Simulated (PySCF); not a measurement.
**C$_{4}$H$_{8}$OSi (SMILES O=CC1([SiH3])CC1): density, localisation and related maps**

```xyz
14

O    -0.3729    2.0039    1.4112
C    -0.8727    1.0107    0.9421
C    -0.1276    0.0873    0.0961
Si    1.6604    0.6780   -0.1288
C    -0.8951   -0.6152   -1.0072
C    -0.4895   -1.3827    0.1898
H    -1.9343    0.7573    1.1418
H     2.3136    0.7095    1.1745
H     1.6478    1.9740   -0.7973
H     2.3066   -0.3224   -0.9881
H    -0.3713   -0.7804   -1.9362
H    -1.9387   -0.3624   -1.1305
H     0.3222   -2.0891    0.1068
H    -1.2492   -1.6689    0.9037
```

Geometry: GFN2-xTB.

The calculation used PBE0/pcSseg-1, SCF density, gas phase, non-relativistic in PySCF 2.14.0.

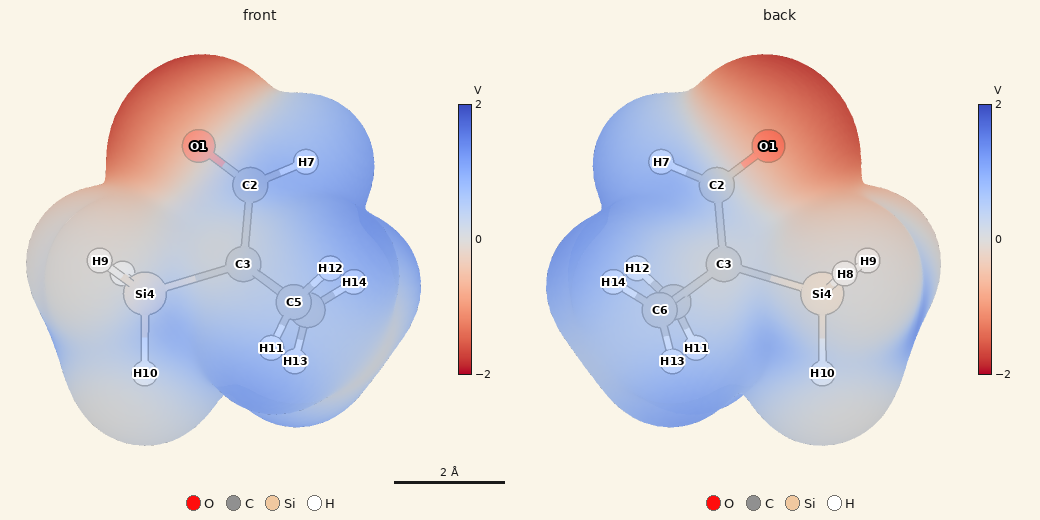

Figure 1. The molecular electrostatic potential painted on the density surface at 0.002 e/bohr³, seen from the front and from behind; the colour scale runs from red (negative) to blue (positive).

### Which sites attract a positive test charge, and which a negative one?

A positive charge is drawn to the negative regions and a negative charge to the positive ones. The most negative region (about −1.7 V, or −39 kcal/mol for a unit charge) lies over O1, the most positive (about +1.2 V, or +28 kcal/mol for a unit charge) over the C, H and Si atoms. O1 is a likely acceptor of a hydrogen bond.

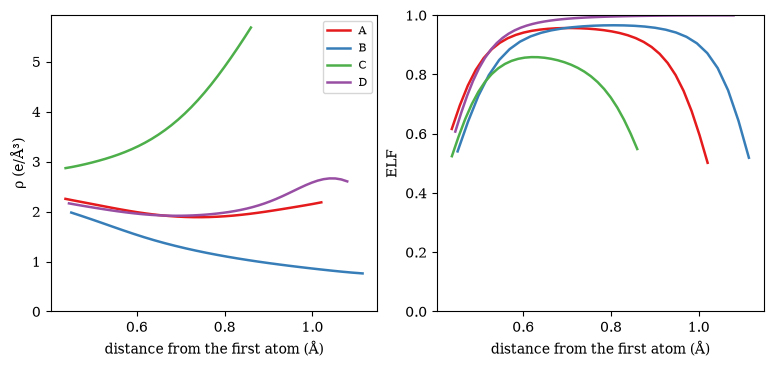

Figure 2. Total electron density and ELF along straight lines between neighbouring atoms. The curves leave out the atomic cores.

### Which curve belongs to which contact (C–C, C–H, C–O and C–Si)? The first atom named is at distance zero.

Curve A: C–C (1.46 Å): ρ is about 1.9 e/Å³ halfway; the ELF peaks at about 0.95 between the atoms, as expected for a covalent bond. Curve B: C–Si (1.90 Å): ρ at the midpoint is about 0.91 e/Å³; the ELF peaks at about 0.95 between the atoms: a covalent bond. Curve C: C–O (1.21 Å): ρ at the midpoint is about 3.3 e/Å³; the ELF peaks at about 0.85 between the atoms; a short, multiple covalent bond. Curve D: C–H (1.08 Å): ρ at the midpoint is about 2 e/Å³; the ELF climbs to about 1 towards the hydrogen, as it does in any bond to H (a covalent bond by its length).

Run time: the PBE0/pcSseg-1 NMR shielding run behind this (14 atoms in its input) needed 18 s (wall time) on one thread of Arm Neoverse V2, with a peak memory of 0.71 GiB. The host was shared with other jobs.
